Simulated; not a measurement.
## Single-point calculation of ErN

System: ErN (Fm-3m, 2 atoms in the cell).
Method: DFT, LDA, plane waves, PAW, Ueff = 7 eV on Er f, no spin polarisation.

The structure was built on a prototype by a generator; it need not be a known phase.

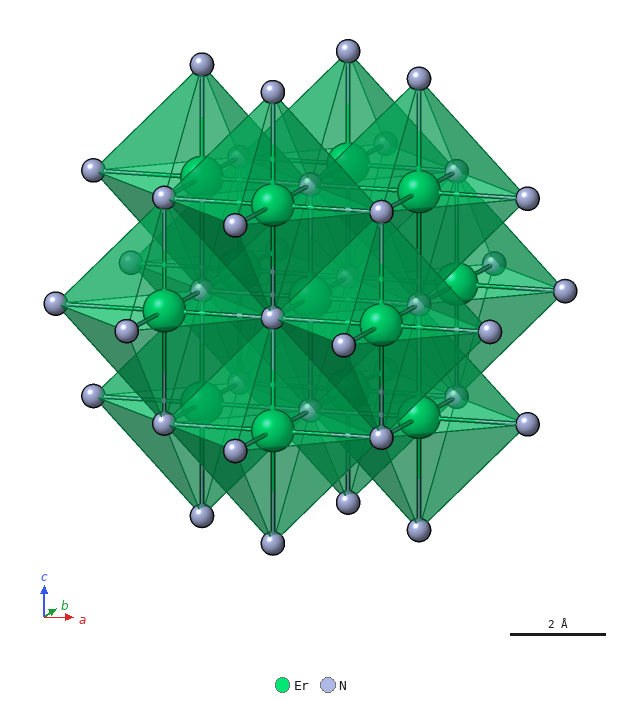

*The input geometry (polyhedral view of the cell 4 times as large as that of the calculation, set on its symmetry axes, seen slightly off an axis; polyhedra are completed across the faces of the cell). An atom can appear more than once, as a periodic image.*

## Input
```yaml
crystal:
  lattice:
    - [0.0, 2.4240521325, 2.4240521325]
    - [2.4240521325, 0.0, 2.4240521325]
    - [2.4240521325, 2.4240521325, 0.0]
  atoms:
    - { symbol: Er, position: [0.5, 0.5, 0.5] }
    - { symbol: "N", position: [0.0, 0.0, 0.0] }
basis:
  ecutwfc: 420
  ecutrho_ratio: 4
kpoints:
  mp_grid: { grid: [10, 10, 10] }
hamiltonian:
  xc: lda
  hubbard: { sites: [{ species: Er, l: f, u_eff: 7.0 }] }
scf:
  occupations: { method: gaussian, width: 0.05 }
output:
  forces: true
  stress: true
```

Run on 4 threads of Arm Neoverse V1, 24 GiB of memory available, shared host.

Launch command:
```bash
dft run input.yaml --threads 4 --pin off --max-ram 9216MiB --backend cpu --events-out ev --progress --plain --runs-dir out
```

## Log
```
Er: projections on atomic orbitals take those of the free atom [Kr 4d10] 4f12 5s2 5p6 5d0 6s2, of charge +0.00 (hamiltonian.pseudopotentials.projection_atoms); the dataset's partial waves leave at most 1.3e-4 of an orbital's norm unspanned inside its sphere
N: projections on atomic orbitals take those of the free atom [He] 2s2 2p3, of charge +0.00 (hamiltonian.pseudopotentials.projection_atoms); the dataset's partial waves leave at most 9.3e-9 of an orbital's norm unspanned inside its sphere
Engine: dft, aarch64-unknown-linux-gnu
Pseudopotentials: kind: paw
Pseudopotential: Er, paw, valence charge 22, recommended cutoff 420 eV (normal), Er.paw
Pseudopotential: N, paw, valence charge 5, recommended cutoff 420 eV (normal), N.paw
Functional definition: SPW92
  exchange = slater_x
  correlation = pw_c
Crystal: 2 atoms, lattice volume = 28.488 Å³
Basis set: ecut = 420 eV, 537 PW (Γ)
Bands: 18, of which v1, the nominal top of the filled ones, is band 14 counted from 1 (13 counted from 0)
Symmetry: 48 space group operations
Space group: Fm-3m (ITA 225), of the structure as read, at distance tolerance 3.1e-5 Å
k-points: 47 of 1000
Non-local potential: Er, projectors of the file, l = 0: 3, l = 1: 2, l = 2: 2, l = 3: 3
Non-local potential: N, projectors of the file, l = 0: 2, l = 1: 2, l = 2: 1
PAW form: soft (Blöchl's): semilocal exchange-correlation on the pseudo side does not see the compensation charge
PAW frozen core: Er, regenerated for the run's functional, and the local potential with it (the file was generated under x = pbe(κ = 0.804, μ = 0.2195149727645171), c = pbe(β = 0.06672455060314922))
PAW frozen core: N, regenerated for the run's functional, and the local potential with it (the file was generated under x = pbe(κ = 0.804, μ = 0.2195149727645171), c = pbe(β = 0.06672455060314922))
PAW one-centre angular grid: Er, 590 points (default); XC on 64 Gauss nodes
PAW one-centre angular grid: N, 110 points (default); XC on 64 Gauss nodes
Initial density: superposition of atomic densities (chi_scale 0.1, normalization cell, long waves kept (reshape's long-wave potential 0.00 eV rms))
Initial wavefunctions: pseudopotential atomic-orbital guess
Functional: x = slater, c = lda
SCF iter   1: F=—  HF=-12232.975798 eV  |F-HF|=—  |Δ(HF+E_count)|=         —  Δρ=3.14e-1  dr2=2.88e1  ethr=3.10e-3  ⟨swp⟩=5.4  Hψ=3948  notcnv=0
preconditioner: auto → Kerker (q_TF=auto, 2.704 Å⁻¹)  [metal: Δε(μ)=0.019 eV  Ē_g=11.397 eV  σ=0.050 eV  W_gap=0.21  n_scr=14 (ndim 8)  ℏωp=34.8 eV  f_vac=0.000  D(μ)=3.45/eV (n_scr^D=58)]
SCF iter   2: F=—  HF=-12256.987850 eV  |F-HF|=—  |Δ(HF+E_count)|=    2.40e1  Δρ=1.06e0  dr2=2.55e2  ethr=3.10e-3  ⟨swp⟩=5.9  Hψ=3101  notcnv=0  defer=25  recentre
SCF iter   3: F=—  HF=-12232.018795 eV  |F-HF|=—  |Δ(HF+E_count)|=    2.50e1  Δρ=8.63e-2  dr2=1.74e0  ethr=3.10e-3  ⟨swp⟩=4.9  Hψ=2877  notcnv=0  defer=1
SCF iter   4: F=—  HF=-12232.407348 eV  |F-HF|=—  |Δ(HF+E_count)|=   3.89e-1  Δρ=4.94e-2  dr2=3.52e-1  ethr=3.10e-3  ⟨swp⟩=3.8  Hψ=1923  notcnv=0  defer=18
SCF iter   5: F=—  HF=-12232.823148 eV  |F-HF|=—  |Δ(HF+E_count)|=   4.16e-1  Δρ=5.85e-2  dr2=6.12e-1  ethr=1.30e-3  ⟨swp⟩=2.5  Hψ=1448  notcnv=0  defer=21
SCF iter   6: F=—  HF=-12232.770532 eV  |F-HF|=—  |Δ(HF+E_count)|=   5.26e-2  Δρ=1.69e-2  dr2=9.06e-2  ethr=1.30e-3  ⟨swp⟩=2.8  Hψ=1641  notcnv=0  defer=19
SCF iter   7: F=—  HF=-12232.765472 eV  |F-HF|=—  |Δ(HF+E_count)|=   5.06e-3  Δρ=6.11e-3  dr2=1.21e-2  ethr=3.35e-4  ⟨swp⟩=3.1  Hψ=1637  notcnv=0  defer=18
SCF iter   8: F=—  HF=-12232.773415 eV  |F-HF|=—  |Δ(HF+E_count)|=   7.94e-3  Δρ=2.26e-3  dr2=2.27e-3  ethr=4.49e-5  ⟨swp⟩=2.1  Hψ=1332  notcnv=0  defer=18
SCF iter   9: F=—  HF=-12232.773306 eV  |F-HF|=—  |Δ(HF+E_count)|=   1.10e-4  Δρ=2.68e-3  dr2=2.80e-3  ethr=8.42e-6  ⟨swp⟩=1.2  Hψ=860  notcnv=0  defer=18
SCF iter  10: F=—  HF=-12232.773160 eV  |F-HF|=—  |Δ(HF+E_count)|=   1.46e-4  Δρ=2.02e-4  dr2=7.25e-6  ethr=8.42e-6  ⟨swp⟩=2.1  Hψ=1082  notcnv=0  defer=18
SCF iter  11: F=—  HF=-12232.773170 eV  |F-HF|=—  |Δ(HF+E_count)|=   1.01e-5  Δρ=3.22e-4  dr2=2.66e-5  ethr=2.68e-8  ⟨swp⟩=2.7  Hψ=1560  notcnv=0  defer=18
SCF iter  12: F=—  HF=-12232.773170 eV  |F-HF|=—  |Δ(HF+E_count)|=   4.20e-8  Δρ=5.88e-5  dr2=1.01e-6  ethr=2.68e-8  ⟨swp⟩=2.1  Hψ=1423  notcnv=0  defer=18
SCF iter  13: F=—  HF=-12232.773170 eV  |F-HF|=—  |Δ(HF+E_count)|=   5.67e-8  Δρ=4.46e-5  dr2=4.05e-7  ethr=3.73e-9  ⟨swp⟩=2.7  Hψ=1476  notcnv=0  defer=18
SCF iter  14: F=-12232.773170 eV  HF=-12232.773170 eV  |F-HF|=6.09e-10  |Δ(HF+E_count)|=   3.18e-8  Δρ=3.15e-6  dr2=1.77e-9  ethr=3.70e-10  ⟨swp⟩=6.4  Hψ=4588  notcnv=0
SCF 1 converged in 14 iterations: F = -12232.773170 eV  dr2 = 1.77e-9
  greatest PAW one-centre occupation: 0.993 electrons in one spin orbital (limit 2), on the Er atom at site 0 (counted from 0), in its partial waves of l = 0
```

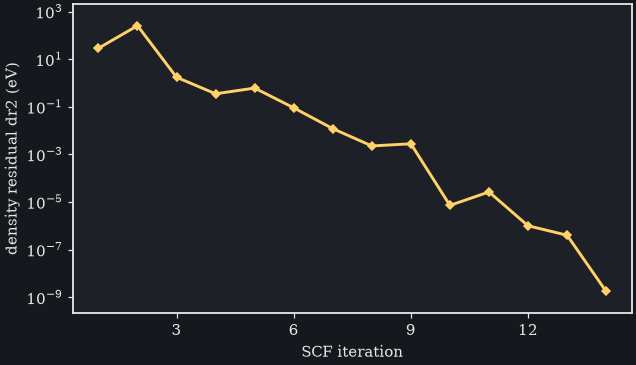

*Convergence of the self-consistent field: density residual dr2 against the SCF iteration.*

The residual falls unevenly and jumps up by a factor of two or more 2 times on the way down.

```
SCF converged after 14 iterations
Free energy (F): -12232.773170 eV
Harris-Foulkes:  -12232.773170 eV  (|F-HF|=6.09e-10)
Internal energy: -12232.752083 eV  (E = F + TS)
E sigma→0 (E₀):  -12232.762626 eV
Entropy (-TS):   -0.021087 eV (-10.544 meV/atom)
Fermi energy:    14.341493 eV
--- Per-component energies (eV) ---
  E_band       = 114.820440
  E_kinetic    = 512.518542
  E_local      = -4131.449434  (includes V_loc(G=0)·N_el)
  E_nonlocal   = 727.478187
  E_hartree    = 1751.865819
  E_xc         = -255.261107
  E_vxc        = -306.529044  (∫ρ·V_xc dr)
  E_hubbard    = 5.146050  (on-site DFT+U / exact-exchange correction)
  E_vhub       = -30.209624  (the Hubbard potential's part of the band-sum identity)
  E_paw        = -7023.246683  (= ΣΔE_a)
  E_vpaw       = -160.717568  (= ΣTr[D̂ρ^β])
  E_aug_tail   = 0.000087  (compensation charges beyond the density's cutoff)
  E_ewald      = -3821.758410
  E_core_change = 1.954867  (= ΣΔE_core)
  E_smearing   = -0.021087  (= −TS)
  E_closure    = 0.000000  (closes the sum)
  Σ components = -12232.773170   (vs F -12232.773170, Δ=0.00e0)
--- Forces (eV/Å), atoms counted from 1 ---
  atom   1  Er     0.00000000    -0.00000000    -0.00000000
  atom   2  N     -0.00000000     0.00000000     0.00000000
  max |Σ_I F_I| component: 5.63e-29 eV/Å
--- Stress (GPa, compression-positive) ---
       -9.153892      -0.000000       0.000000
        0.000000      -9.153892      -0.000000
       -0.000000       0.000000      -9.153892
  P = ⅓ Tr σ = -9.1539 GPa (-91.539 kbar)
Occupation matrices written to [file]
```

## Summary

| quantity | value |
| --- | --- |
| outcome | converged |
| space group (tolerance 0.01 Å) | Fm-3m (225) |
| electrons treated | 27 |
| free energy | −12232.7732 eV |
| Fermi energy | 14.341 eV |
| pressure | −9.15 GPa |
| largest force (length of the vector) | under 0.001 eV/Å |
| wall time | 1.5 s (CPU time 4.8 s) |
| peak memory | 0.31 GiB |

## Remarks

Settings chosen away from the usual ones: magnetization = null. These settings are looser than, or depart from, a standard set-up, so the numbers are not reference values for this system. The f shell of Er is treated without spin polarisation or a localised state, so a metallic result may be an artefact of the set-up. DFT+U on an f shell has many self-consistent states, and spin–orbit coupling is left out here.
